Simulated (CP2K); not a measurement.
# C2H3FSn (SMILES C#[C][SnH2][F]), step by step

We compute a geometry optimisation (GFN0-xTB), then vibrational wavenumbers of C2H3FSn. 

Program for the calculation: CP2K 2026.2.

## Step 1: The system as given

The species is C2H3FSn (7 atoms), meant as a singlet with charge 0. SMILES: `C#[C][SnH2][F]`. All atoms were displaced at random from a relaxed shape. The run starts from this shape.

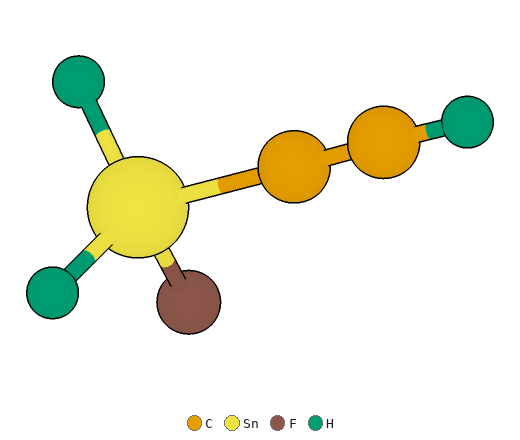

Viewed from a chosen angle; carbon amber, tin yellow, fluorine brown, hydrogen teal.

## Step 2: A structure relaxation at GFN0-xTB (run 1)

Input file calc.inp:

```
&GLOBAL
 PROJECT_NAME calc
 RUN_TYPE GEO_OPT
 PRINT_LEVEL LOW
&END GLOBAL

&MOTION
 &GEO_OPT
  OPTIMIZER BFGS
  MAX_ITER 100
  MAX_FORCE 1.0E-04
  RMS_FORCE 6.7E-05
 &END GEO_OPT
 &PRINT
  &TRAJECTORY
   &EACH
    GEO_OPT 1
   &END EACH
  &END TRAJECTORY
  &FORCES ON
   &EACH
    GEO_OPT 1
   &END EACH
  &END FORCES
  &RESTART OFF
  &END RESTART
  &RESTART_HISTORY OFF
  &END RESTART_HISTORY
 &END PRINT
&END MOTION

&FORCE_EVAL
 METHOD QS
 &DFT
  &QS
   METHOD XTB
   EPS_DEFAULT 1.0E-10
   &XTB
    GFN_TYPE 0
    CHECK_ATOMIC_CHARGES F
   &END XTB
  &END QS
  &POISSON
   PERIODIC NONE
   POISSON_SOLVER ANALYTIC
  &END POISSON
  &SCF
   SCF_GUESS ATOMIC
   EPS_SCF 1.0E-07
   MAX_SCF 150
   ADDED_MOS 4
   &DIAGONALIZATION
    ALGORITHM STANDARD
   &END DIAGONALIZATION
   &MIXING
    METHOD DIRECT_P_MIXING
    ALPHA 0.4
   &END MIXING
   &SMEAR ON
    METHOD FERMI_DIRAC
    ELECTRONIC_TEMPERATURE [K] 300
   &END SMEAR
  &END SCF
  &PRINT
   &MOMENTS
    PERIODIC F
    REFERENCE COM
    MAX_MOMENT 1
   &END MOMENTS
   &MULLIKEN OFF
   &END MULLIKEN
   &HIRSHFELD OFF
   &END HIRSHFELD
  &END PRINT
 &END DFT
 &SUBSYS
  &CELL
   ABC 14.7 17.1 14.7
   PERIODIC NONE
  &END CELL
  &COORD
   UNIT bohr
   C      1.0464699    -3.8455492     0.6603327
   C      0.5062085    -1.6303234     0.3088625
   Sn    -0.3355152     2.1521429    -0.0922073
   F     -3.0628530     2.1567388    -2.5513457
   H      1.4537002    -5.8534701     0.8274298
   H     -1.5144284     3.3812907     2.4980195
   H      2.0989377     3.7168702    -1.6677135
  &END COORD
  &TOPOLOGY
   &CENTER_COORDINATES
   &END CENTER_COORDINATES
  &END TOPOLOGY
 &END SUBSYS
&END FORCE_EVAL
```

Command:

```bash
$ OMP_NUM_THREADS=1 cp2k.psmp -i calc.inp > calc.out 2>&1
```

The program printed:

```text
CP2K| version string:                                       CP2K version 2026.2
[...]
 GLOBAL| Method name                                                        CP2K
[...]
 GLOBAL| Run type                                                        GEO_OPT
[...]
                             - Atoms:                                          7
[...]
                             - Spherical basis functions:                     27
[...]
 Number of electrons:                                                         22
[...]
 ENERGY| Total FORCE_EVAL ( QS ) energy [hartree]            -12.112022946454033
[...]
 OPT| Step number                                                              0
[...]
 OPT| Total energy [hartree]                                      -12.1120229465
[...]
 OPT| Step number                                                             13
[...]
 OPT| Total energy [hartree]                                      -12.1169872000
[...]
 OPT| Step number                                                             14
[...]
 OPT| Total energy [hartree]                                      -12.1169873531
[...]
 ***                    GEOMETRY OPTIMIZATION COMPLETED                      ***
[...]
  Fermi energy:                                                -0.27839853051078
[...]
 TB_DIPOLE| Moment [Debye]          2.40258185      -0.31737309       2.06173143
 TB_DIPOLE| Derivative [a.u.]       0.00000000       0.00000000       0.00000000
 ENERGY| Total FORCE_EVAL ( QS ) energy [hartree]            -12.116987353053181
[...]
```

Run time: 1.2 s. Hardware: 1 thread of AMD EPYC 7R43 (Zen 3), shared host; peak memory 0.18 GiB.

Step by step:

```tsv
step	energy from the first frame kept (eV)	largest force (eV/Å)
1	0.0000	0.8476
2	-0.0196	0.2994
3	-0.0252	0.1093
4	-0.0265	0.0744
5	-0.0271	0.0592
6	-0.0274	0.0226
7	-0.0275	0.0139
8	-0.0276	0.0201
9	-0.0277	0.0285
10	-0.0278	0.0256
11	-0.0279	0.0126
12	-0.0279	0.0067
13	-0.0279	0.0064
14	-0.0279	0.0033
15	-0.0279	0.0033
```

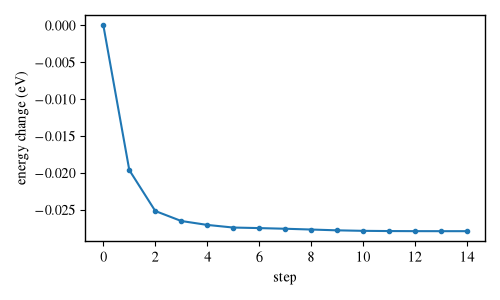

Energy along the run.

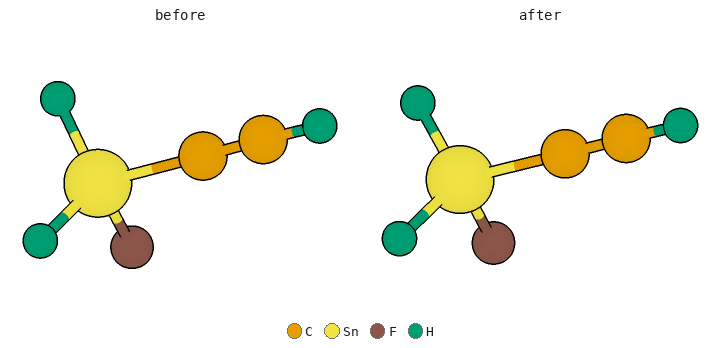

Before and after, at one scale.

After the run. Bond lengths: C1–C2 1.204 Å, C2–Sn3 2.063 Å, Sn3–F4 1.876 Å, C1–H5 1.062 Å, Sn3–H6 1.647 Å, Sn3–H7 1.646 Å. Angles: C1–C2–Sn3 179.5°, C2–Sn3–F4 103.0°, C2–C1–H5 179.1°, C2–Sn3–H6 114.7°, C2–Sn3–H7 114.7°, F4–Sn3–H6 103.1°, F4–Sn3–H7 103.2°, H6–Sn3–H7 115.6°.

## Step 3: Vibrational wavenumbers at GFN0-xTB (run 2)

Input file calc.py:

```python
import numpy as np
from ase import Atoms
from ase.calculators.cp2k import CP2K
from ase.vibrations import Vibrations
from ase.thermochemistry import IdealGasThermo

atoms = Atoms(['C', 'C', 'Sn', 'F', 'H', 'H', 'H'],
              positions=[(8.144388, 7.063141, 7.681468),
                         (7.889124, 8.231378, 7.537598),
                         (7.464256, 10.236471, 7.301988),
                         (6.047162, 10.225849, 6.072309),
                         (8.357030, 6.028869, 7.797454),
                         (6.805712, 10.961703, 8.625444),
                         (8.629492, 11.100947, 6.523710)])
atoms.set_cell([14.6, 17.1, 14.6])
atoms.center()
inp = """
&FORCE_EVAL
    METHOD QS
    &DFT
        &QS
            METHOD XTB
            EPS_DEFAULT 1.0E-10
            &XTB
                GFN_TYPE 0
                CHECK_ATOMIC_CHARGES F
            &END XTB
        &END QS
        &POISSON
            PERIODIC NONE
            POISSON_SOLVER ANALYTIC
        &END POISSON
        &SCF
            SCF_GUESS ATOMIC
            EPS_SCF 1.0E-08
            MAX_SCF 150
            ADDED_MOS 4
            &DIAGONALIZATION
                ALGORITHM STANDARD
            &END DIAGONALIZATION
            &MIXING
                METHOD DIRECT_P_MIXING
                ALPHA 0.4
            &END MIXING
            &SMEAR ON
                METHOD FERMI_DIRAC
                ELECTRONIC_TEMPERATURE [K] 300
            &END SMEAR
        &END SCF
        &PRINT
            &MOMENTS
                PERIODIC F
                REFERENCE COM
                MAX_MOMENT 1
            &END MOMENTS
            &MULLIKEN OFF
            &END MULLIKEN
            &HIRSHFELD OFF
            &END HIRSHFELD
        &END PRINT
    &END DFT
    &SUBSYS
    &END SUBSYS
&END FORCE_EVAL
"""
cp2k = CP2K(command="cp2k.psmp -s", label="molecule", inp=inp, basis_set=None, basis_set_file=None, potential_file=None, pseudo_potential=None, xc=None, cutoff=None, max_scf=None, charge=None, uks=False,
            force_eval_method=None, print_level="LOW", poisson_solver=None, stress_tensor=False)
atoms.calc = cp2k
energy = atoms.get_potential_energy()
print(f"energy {energy:.6f} eV")
vib = Vibrations(atoms, delta=0.005)
vib.run()
vib.summary()
modes = vib.get_energies()[-15:]
thermo = IdealGasThermo(vib_energies=modes, potentialenergy=energy, atoms=atoms, geometry="nonlinear", symmetrynumber=1, spin=0, ignore_imag_modes=True)
thermo.get_gibbs_energy(temperature=298.15, pressure=101325.0)
```

Command:

```bash
$ OMP_NUM_THREADS=1 python calc.py
```

The program printed:

```text
energy -329.719994 eV
---------------------
  #    meV     cm^-1
---------------------
  0    0.8i      6.4i
  1    0.2i      1.9i
  2    0.0i      0.0i
  3    0.0       0.0
  4    0.0       0.0
  5    0.2       2.0
  6   11.6      93.5
  7   21.5     173.4
  8   26.9     217.2
  9   43.6     351.9
 10   58.1     468.2
 11   59.8     482.0
 12   60.1     484.5
 13   67.1     541.3
 14   81.5     657.2
 15   81.6     658.5
 16   82.5     665.2
 17  262.3    2115.7
 18  264.6    2134.1
 19  267.2    2154.9
 20  416.4    3358.3
---------------------
Zero-point energy: 0.902 eV
Enthalpy components at T = 298.15 K:
===============================
Enthalpy components at T = 298.15 K:
===============================
E_pot               -329.720 eV
E_ZPE                  0.902 eV
Cv_trans (0->T)        0.039 eV
Cv_rot (0->T)          0.039 eV
Cv_vib (0->T)          0.097 eV
-------------------------------
U                   -328.644 eV
===============================
(C_v -> C_p)           0.026 eV
-------------------------------
H                   -328.618 eV
===============================

Entropy components at T = 298.15 K and P = 101325.0 Pa:
=================================================
{"":15s}{"S":13s}     {"T*S:13s}
S_trans (1 bar)    0.0017880 eV/K        0.533 eV
S_rot              0.0011384 eV/K        0.339 eV
S_elec             0.0000000 eV/K        0.000 eV
S_vib              0.0005596 eV/K        0.167 eV
S (1 bar -> P)    -0.0000011 eV/K       -0.000 eV
-------------------------------------------------
S                  0.0034849 eV/K        1.039 eV
=================================================

Free energy components at T = 298.15 K and P = 101325.0 Pa:
=======================
    H       -328.618 eV
 -T*S         -1.039 eV
-----------------------
    G       -329.657 eV
=======================
```

molecule.out, shortened:

```text
CP2K| version string:                                       CP2K version 2026.2
[...]
 GLOBAL| Method name                                                        CP2K
[...]
 GLOBAL| Run type                                                   ENERGY_FORCE
[...]
 *** WARNING in qs_kind_types.F:2330 :: Information provided in the input ***
 *** file regarding BASIS for KIND <C> will be ignored!                   ***
 *** WARNING in qs_kind_types.F:2330 :: Information provided in the input ***
 *** file regarding BASIS for KIND <Sn> will be ignored!                  ***
 *** WARNING in qs_kind_types.F:2330 :: Information provided in the input ***
 *** file regarding BASIS for KIND <F> will be ignored!                   ***
 *** WARNING in qs_kind_types.F:2330 :: Information provided in the input ***
 *** file regarding BASIS for KIND <H> will be ignored!                   ***
[...]
 ENERGY| Total FORCE_EVAL ( QS ) energy [hartree]            -12.116985686209420
[...]
 Number of electrons:                                                         22
[...]
  Fermi energy:                                                -0.27814416167642
[...]
 TB_DIPOLE| Moment [Debye]          2.35283911      -0.30903704       2.05640469
 TB_DIPOLE| Derivative [a.u.]       0.00000000       0.00000000       0.00000000
 EEQ| Molecular solver time[s]                                             0.000
[...]
 ENERGY| Total FORCE_EVAL ( QS ) energy [hartree]            -12.116977639043345
[...]
```

Wall time 2.6 s (1 thread of AMD EPYC 7R43 (Zen 3), shared host); peak memory 0.18 GiB.

## Step 4: Results

| quantity | value |
| --- | --- |
| run 1, GFN0-xTB: total energy at the end | -12.11699 Eh |
| run 1, GFN0-xTB: dipole moment (from atomic charges alone) | 3.18 D |
| run 1, GFN0-xTB: dispersion energy | -3.95 kJ/mol |
| run 2, GFN0-xTB: lowest harmonic wavenumber | 94 cm⁻¹ |
| run 2, GFN0-xTB: highest harmonic wavenumber | 3358 cm⁻¹ |
| run 2, GFN0-xTB: zero-point energy | 87.0 kJ/mol |
| run 2, GFN0-xTB: ideal-gas entropy at 298.15 K (symmetry number 1 as used) | 80.4 cal/(mol K) |

The optimisation (run 1, GFN0-xTB) took 14 steps and changed the energy by -0.135 eV. All 15 modes are real, so the shape is a minimum at this level.
